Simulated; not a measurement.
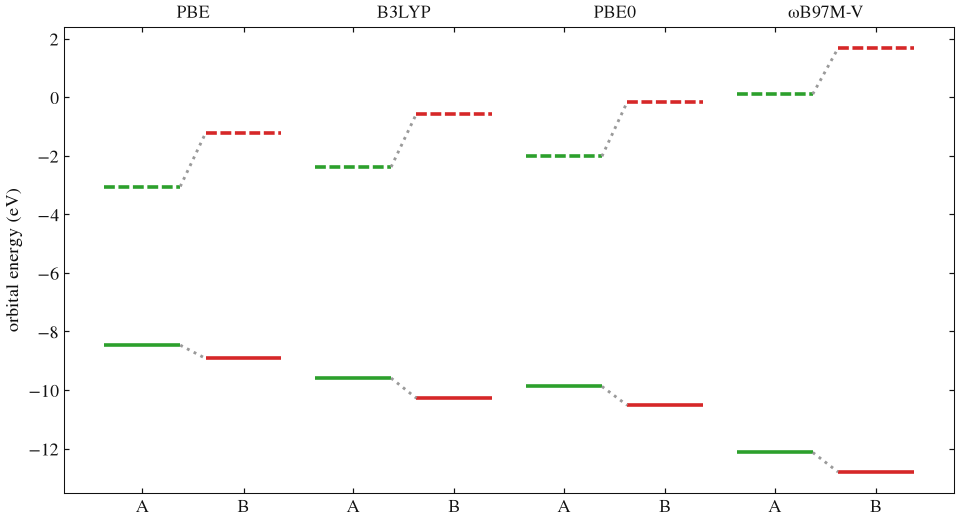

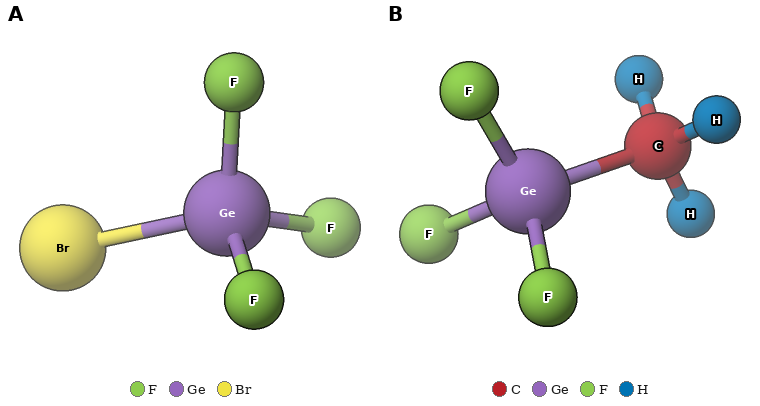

One change: A, GeBrF₃ (SMILES [F][Ge]([F])([F])[Br]), becomes B, CH₃F₃Ge (SMILES [CH3][Ge]([F])([F])[F]). Br on Ge is replaced by CH₃. HOMO (solid) and LUMO (dashed) computed in def2-TZVPP at PBE0-D4/def2-TZVP geometries, both minima by their frequencies, gas phase. Empty levels above zero depend strongly on the basis.

Question: What does the change do to HOMO and LUMO?

Answer: PBE: the HOMO falls by 0.45 eV, the LUMO rises by 1.82 eV, and the separation goes from 5.42 to 7.69 eV. B3LYP: the HOMO falls by 0.69 eV, the LUMO rises by 1.82 eV, and the separation goes from 7.21 to 9.71 eV. PBE0: the HOMO falls by 0.64 eV, the LUMO rises by 1.86 eV, and the separation goes from 7.86 to 10.36 eV. ωB97M-V: the HOMO falls by 0.67 eV, the LUMO rises by 1.57 eV, and the separation goes from 12.24 to 14.47 eV.

Question: Do the functionals agree on the effect?

Answer: They agree on the direction for both levels; the HOMO shift lies between −0.69 and −0.45 eV and the LUMO shift between 1.57 and 1.86 eV, while the separations themselves differ by up to 6.8 eV between functionals.
